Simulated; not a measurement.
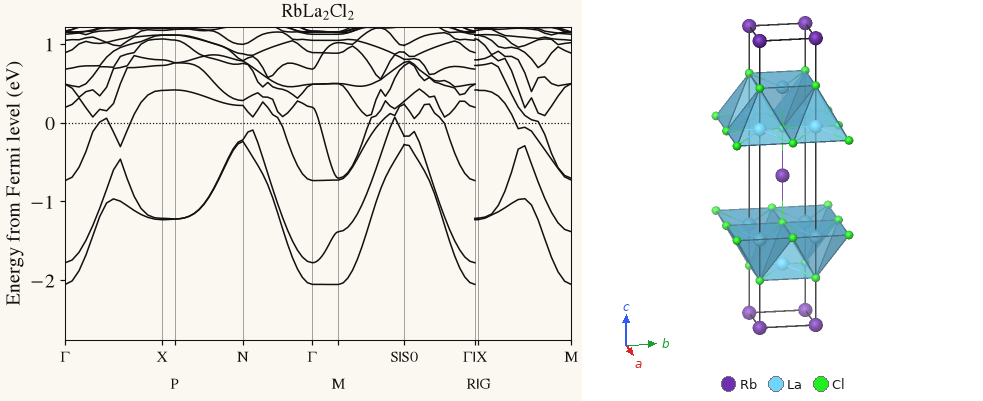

Band structure, beside the structure. Energies are counted from the Fermi level.

Structure: RbLa$_{2}$Cl$_{2}$, space group I4/mmm (No. 139), 5 atoms in the cell.

Method: DFT PBE, scalar-relativistic, plane waves, PAW, no spin polarisation, 12×12×12 k mesh, 420 eV cutoff.

Question: Is there a gap at the Fermi level?

Answer: A metal: bands cross the Fermi level along this path.

Question: On which lines of the path do bands cross the Fermi level?

Answer: Bands cross the Fermi level on Γ–X, N–Γ, Γ–M, M–S, S0–Γ and G–M, and not on X–P, P–N and X–R.

Question: Which levels at Γ lie nearest to the Fermi level?

Answer: At Γ the nearest levels lie 0.74 eV below and 0.19 eV above the Fermi level.

The structure is an invented one, so it need not be a known or stable phase. The electron count is odd and the run has no spin polarisation, so a magnetic state may lie lower.

The PBE single point behind this (5 atoms in its input) took 3.4 min of wall time on one thread of Arm Neoverse V2, with a peak memory of 1.4 GiB. The host was shared, and the program was a development build.
